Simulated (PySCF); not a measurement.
## Core-level calculation of CH₃ClNO₄S₂ (charge −1)

- system: CH₃ClNO₄S₂, charge −1, SMILES CS(=O)(=O)[N-]S(=O)(=O)Cl
- method: delta-SCF UKS SCAN, pcX-2 on the ionised atom, pcseg-1 elsewhere, spin-free X2C (PySCF 2.14.0)

It belongs to a series of runs on one base structure; here: C2H5 replaced by CH3. Figures and captions count atoms from 1; the log counts them from 0 in places.

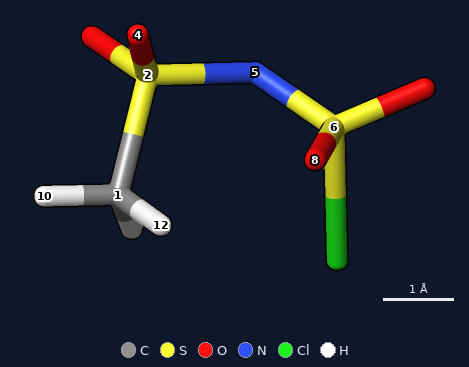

**Figure 1.** The structure as given in the input (stick view, seen on its broad side; atoms are numbered from 1 in the order of the input).

Key numbers:

| quantity | value |
| --- | --- |
| outcome | converged |
| hardware | 1 CPU thread, shared host |
| wall time | 64 s |
| peak memory | 0.68 GiB |

The input:
```
{"job": {"kind": "xps"}, "charge": -1, "multiplicity": 1}
C     -1.439588    -0.093863    -0.441031
S     -0.442161     1.177970     0.320130
O     -0.689946     2.414948    -0.415220
O     -0.743106     1.156185     1.750835
N      1.118234     0.772173     0.006558
S      1.689050    -0.643488     0.343710
O      3.134588    -0.620770     0.458182
O      0.913379    -1.472339     1.260953
Cl     1.393846    -1.745737    -1.560886
H     -2.480238     0.232148    -0.314310
H     -1.165077    -0.167585    -1.499897
H     -1.246684    -1.040021     0.079195
```

The first line tells a small driver script what to run in PySCF; the rest is the geometry in Å.

Launch command:
```bash
OMP_NUM_THREADS=1 python <driver script> task.json out
```

Log:
```
ground state, core basis on atom 0 (C), 184 functions
  cycle   1  E = -1654.94374135  |g| = 1.51e+00
  cycle   2  E = -1652.75751472  |g| = 3.67e+00
  cycle   3  E = -1655.31229000  |g| = 5.50e-01
  cycle   4  E = -1655.37376209  |g| = 2.55e-01
  cycle   5  E = -1655.38581502  |g| = 9.99e-02
  cycle   6  E = -1655.38802872  |g| = 3.51e-02
  cycle   7  E = -1655.38825439  |g| = 1.45e-02
  cycle   8  E = -1655.38828795  |g| = 5.58e-03
  cycle   9  E = -1655.38829130  |g| = 1.65e-03
  cycle  10  E = -1655.38829625  |g| = 8.02e-04
[... 171 cycles left out ...]
  cycle   3  E = -1647.39283553  |g| = 1.24e+00
  cycle   4  E = -1648.11112458  |g| = 2.59e-01
  cycle   5  E = -1648.09148783  |g| = 3.70e-01
  cycle   6  E = -1648.15049846  |g| = 9.01e-02
  cycle   7  E = -1648.15365901  |g| = 3.99e-02
  cycle   8  E = -1648.15424810  |g| = 1.65e-02
  cycle   9  E = -1648.15434661  |g| = 5.23e-03
  cycle  10  E = -1648.15435283  |g| = 3.66e-03
  cycle  11  E = -1648.15435896  |g| = 8.66e-04
  cycle  12  E = -1648.15435992  |g| = 4.30e-04
  E(ion) = -1648.21448244 Eh   <S^2> = 0.7530   hole on atom = 1.001   binding energy = 201.666 eV
  2p3/2 = 201.082 eV   2p1/2 = 202.736 eV
```

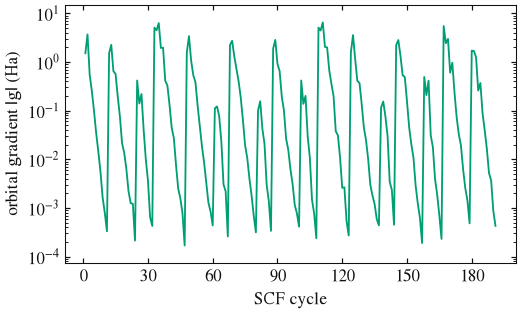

**Figure 2.** Convergence of the self-consistent field: orbital gradient |g| against the SCF cycle. All cycles printed in the log are drawn one after another.

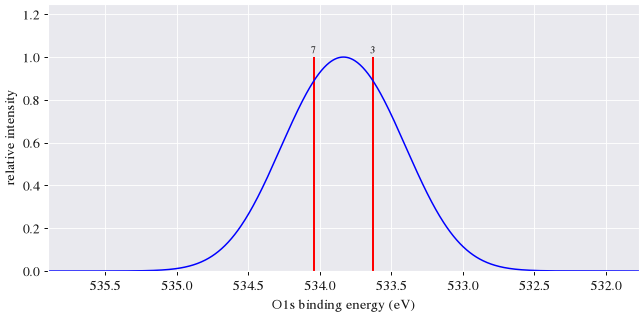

**Figure 3.** O1s binding energies by ΔSCF of the atoms computed, labelled by atom number, with a Gaussian envelope of 0.8 eV full width. They run from 533.63 eV (atom 3) to 534.04 eV (atom 7).

Hardware used: one thread of AMD EPYC 9R45. The machine was shared with other jobs.
